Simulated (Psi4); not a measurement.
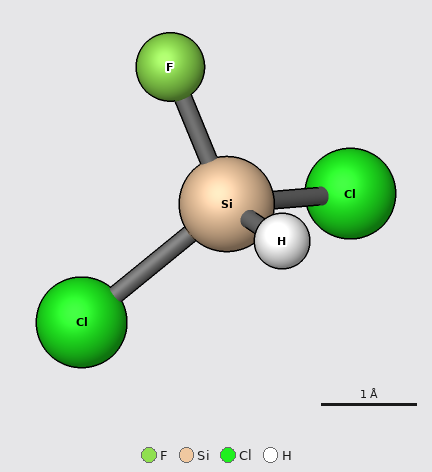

The structure as given in the input (ball-and-stick view, seen at a tilt). Bond lengths as drawn: Cl–Si 2.02 Å, F–Si 1.58 Å and H–Si 1.25 Å.

## Single-point calculation, with input and output: SiHCl2F

SiHCl2F, computed with B3LYP/def2-SVP, RKS, dispersion D3(BJ) (Psi4 1.11).

### The program's output
```
=> Loading Basis Set <=

    Name: DEF2-SVP
    Role: ORBITAL
    Keyword: BASIS

   => B3LYP-D3(BJ): Empirical Dispersion <=

        s6 =       1.000000
        s8 =       1.988900
        a1 =       0.398100
        a2 =       4.421100

         ---------------------------------------------------------
                                   SCF
                              RKS Reference
                        1 Threads,   1525 MiB Core
         ---------------------------------------------------------

  ==> Geometry <==

    Molecular point group: c1
    Full point group: C1

    Geometry (in Bohr), charge = 0, multiplicity = 1:

       Center              X                  Y                   Z               Mass
    ------------   -----------------  -----------------  -----------------  -----------------
         F            0.882742780172    -1.486903093877     2.925693445290    18.998403162730
         SI           1.034298810172    -0.288249813877     0.192960495290    27.976926534650
         CL          -0.151693299828     3.341347146123     0.402153185290    34.968852682000
         CL          -1.249435209828    -2.291926423877    -2.129701874710    34.968852682000
         H            3.263117390172    -0.380929543877    -0.567111914710     1.007825032230

  Running in c1 symmetry.

  Rotational constants: A =      0.16284  B =      0.08282  C =      0.05909 [cm^-1]
  Rotational constants: A =   4881.82745  B =   2482.99385  C =   1771.37276 [MHz]
  Nuclear repulsion =  282.503496492697195

  Charge       = 0
  Multiplicity = 1
  Electrons    = 58
  Nalpha       = 29
  Nbeta        = 29

  ==> Algorithm <==

  SCF Algorithm Type is DF.
  DIIS enabled.
  MOM disabled.
  Fractional occupation disabled.
  Guess Type is SAD.
  Energy threshold   = 1.00e-06
  Density threshold  = 1.00e-06
  Integral threshold = 1.00e-12

  ==> Primary Basis <==

  Basis Set: DEF2-SVP
    Blend: DEF2-SVP
    Number of shells: 33
    Number of basis functions: 73
    Number of Cartesian functions: 77
    Spherical Harmonics?: true
    Max angular momentum: 2

  ==> DFT Potential <==

   => LibXC <=

    Version 7.1.2

   => Composite Functional: B3LYP-D3BJ2B <=

    B3LYP-d3bj2b Hyb-GGA Exchange-Correlation Functional

    Deriv               =              1
    GGA                 =           TRUE
    Meta                =          FALSE

    Exchange Hybrid     =           TRUE
    MP2 Hybrid          =          FALSE

   => Exchange Functionals <=

    0.0800   Slater exchange
    0.7200         Becke 88

   => Exact (HF) Exchange <=

    0.2000               HF

   => Correlation Functionals <=

    0.1900   Vosko, Wilk & Nusair (VWN5_RPA)
    0.8100   Lee, Yang & Parr

   => LibXC Density Thresholds  <==

    XC_HYB_GGA_XC_B3LYP:  1.00E-15

   => Molecular Quadrature <=

    Radial Scheme          =       TREUTLER
    Pruning Scheme         =           NONE
    Nuclear Scheme         =       TREUTLER

    Blocking Scheme        =         OCTREE
    BS radius alpha        =              1
    Pruning alpha          =              1
    Radial Points          =             75
    Spherical Points       =            302
    Total Points           =         106456
    Total Blocks           =            869
    Max Points             =            255
    Max Functions          =             70
    Weights Tolerance      =       1.00E-15

   => Loading Basis Set <=

    Name: (DEF2-SVP AUX)
    Role: JKFIT
    Keyword: DF_BASIS_SCF

  ==> Integral Setup <==

  DFHelper Memory: AOs need 0.021 GiB; user supplied 0.947 GiB.
  SCF_SUBTYPE=INCORE selected. In-core MEM_DF algorithm will be used.
  Using in-core AOs.

  ==> MemDFJK: Density-Fitted J/K Matrices <==

    J tasked:                   Yes
    K tasked:                   Yes
    wK tasked:                   No
    Memory [MiB]:               969
    Algorithm:                 Core
    Schwarz Cutoff:           1E-12
    Mask sparsity (%):       2.7397
    Fitting Condition:        1E-10

   => Auxiliary Basis Set <=

  Basis Set: (DEF2-SVP AUX)
    Blend: DEF2-UNIVERSAL-JKFIT
    Number of shells: 145
    Number of basis functions: 479
    Number of Cartesian functions: 578
    Spherical Harmonics?: true
    Max angular momentum: 4

  Cached 100.0% of DFT collocation blocks in 0.171 [GiB].

  Minimum eigenvalue in the overlap matrix is 1.4519425441E-02.
  Reciprocal condition number of the overlap matrix is 3.7889226839E-03.
    Using symmetric orthogonalization.

  ==> Pre-Iterations <==

  SCF Guess: Superposition of Atomic Densities via on-the-fly atomic UHF (no occupation information).

   -------------------------
    Irrep   Nso     Nmo
   -------------------------
     A         73      73
   -------------------------
    Total      73      73
   -------------------------

  ==> Iterations <==

                           Total Energy        Delta E     RMS |[F,P]|

   @DF-RKS iter SAD: -1310.00175733953915   -1.31000e+03   0.00000e+00
   @DF-RKS iter   1: -1309.99729751735163    4.45982e-03   5.68903e-03 DIIS/ADIIS
   @DF-RKS iter   2: -1309.96065052205017    3.66470e-02   7.66643e-03 DIIS/ADIIS
   @DF-RKS iter   3: -1310.05761941069454   -9.69689e-02   1.05690e-03 DIIS/ADIIS
   @DF-RKS iter   4: -1310.06000626766058   -2.38686e-03   1.20745e-04 DIIS/ADIIS
   @DF-RKS iter   5: -1310.06004147854378   -3.52109e-05   2.99445e-05 DIIS
   @DF-RKS iter   6: -1310.06004391231841   -2.43377e-06   1.31191e-05 DIIS
   @DF-RKS iter   7: -1310.06004442812332   -5.15805e-07   8.50316e-07 DIIS
  Energy and wave function converged.

  ==> Post-Iterations <==

   Electrons on quadrature grid:
      Ntotal   =   57.9999632136 ; deviation = -3.679e-05

    Orbital Energies [Eh]
    ---------------------

    Doubly Occupied:

       1A   -101.514916     2A   -101.514866     3A    -66.213569
       4A    -24.699351     5A     -9.471821     6A     -9.471793
       7A     -7.237970     8A     -7.237965     9A     -7.231956
      10A     -7.231950    11A     -7.231807    12A     -7.231803
      13A     -5.381614    14A     -3.744220    15A     -3.743964
      16A     -3.741592    17A     -1.192267    18A     -0.861390
      19A     -0.836479    20A     -0.583132    21A     -0.495503
      22A     -0.475057    23A     -0.474057    24A     -0.411144
      25A     -0.408387    26A     -0.362054    27A     -0.346908
      28A     -0.343877    29A     -0.333572

    Virtual:

      30A      0.023875    31A      0.041069    32A      0.045045
      33A      0.122803    34A      0.135558    35A      0.274244
      36A      0.291484    37A      0.359785    38A      0.378982
      39A      0.416484    40A      0.489913    41A      0.500955
      42A      0.579767    43A      0.587482    44A      0.685368
      45A      0.742636    46A      0.742916    47A      0.754662
      48A      0.756612    49A      0.757542    50A      0.778811
      51A      0.808891    52A      0.813737    53A      0.900008
      54A      0.929373    55A      0.957846    56A      0.977519
      57A      0.992786    58A      1.025453    59A      1.077455
      60A      1.245342    61A      1.260757    62A      1.283802
      63A      1.334084    64A      1.352061    65A      1.617692
      66A      1.682273    67A      1.752424    68A      2.238474
      69A      3.048268    70A      3.058027    71A      3.134028
      72A      3.162760    73A      3.530984

    Final Occupation by Irrep:
              A
    DOCC [    29 ]
    NA   [    29 ]
    NB   [    29 ]

  @DF-RKS Final Energy: -1310.06004442812332

   => Energetics <=

    Nuclear Repulsion Energy =            282.5034964926971952
    One-Electron Energy =               -2374.3209216308441682
    Two-Electron Energy =                 853.0590879334986312
    DFT Exchange-Correlation Energy =     -71.2925012905195956
    Empirical Dispersion Energy =          -0.0092059329554540
    VV10 Nonlocal Energy =                  0.0000000000000000
    Total Energy =                      -1310.0600444281233194

Computation Completed

Properties will be evaluated at   0.000000,   0.000000,   0.000000 [a0]

Properties computed using the SCF density matrix

 Multipole Moments:

 ------------------------------------------------------------------------------------
     Multipole            Electronic (a.u.)      Nuclear  (a.u.)        Total (a.u.)
 ------------------------------------------------------------------------------------

 L = 1.  Multiply by 2.5417464519 to convert [e a0] to [Debye]
 Dipole X            :         -1.4613662            1.8688011            0.4074349
 Dipole Y            :         -0.0069360            0.0415975            0.0346615
 Dipole Z            :          0.6491102           -0.9027517           -0.2536415
 Magnitude           :                                                    0.4811846

 ------------------------------------------------------------------------------------

	total time  =          5 seconds =       0.08 minutes
```

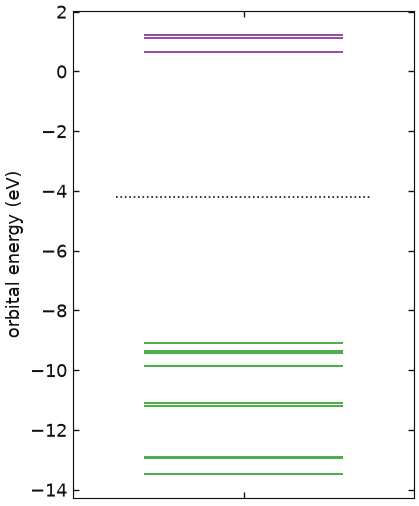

Orbital energies near the frontier; the dotted line parts filled from empty levels, and levels within 0.02 eV of each other stand side by side. Highest filled −9.08 eV, lowest empty 0.65 eV, 9.73 eV apart.

This output came from the following input.

### Input file (calc.py)
```python
import psi4

psi4.set_memory('1600 MB')
psi4.set_num_threads(1)
psi4.core.set_output_file('run.log', False)

molecule = psi4.geometry("""
0 1
F      0.46045067    -1.30647349     2.63789326
Si     0.61200670    -0.10782021    -0.09483969
Cl    -0.57398541     3.52177675     0.11435300
Cl    -1.67172732    -2.11149682    -2.41750206
H      2.84082528    -0.20049994    -0.85491210
units au
symmetry c1
""")

energy_value, wavefunction = psi4.energy("b3lyp-d3bj2b/def2-SVP", molecule=molecule, return_wfn=True)
print(f'total energy {energy_value:.8f} hartree = {energy_value * 27.211386:.5f} eV')
for k, v in sorted(psi4.core.scalar_variables().items()):
    print(f'{k:45s} {v:18.10f}')
```

Command:
```bash
python calc.py
```

### Results in brief

```json
{"quantity": "outcome", "value": "converged"}
{"quantity": "total energy", "value": "−1310.060044 hartree"}
{"quantity": "dispersion energy", "value": "−0.009206 hartree"}
{"quantity": "basis functions", "value": "73"}
{"quantity": "HOMO", "value": "−9.08 eV"}
{"quantity": "LUMO", "value": "0.65 eV"}
{"quantity": "dipole moment", "value": "1.22 D"}
{"quantity": "hardware", "value": "1 thread of Intel Xeon @ 2.50GHz (Skylake/Cascade Lake), 96 GiB of memory available, shared host"}
{"quantity": "wall time", "value": "5.7 s"}
{"quantity": "peak memory", "value": "0.4 GiB"}
```
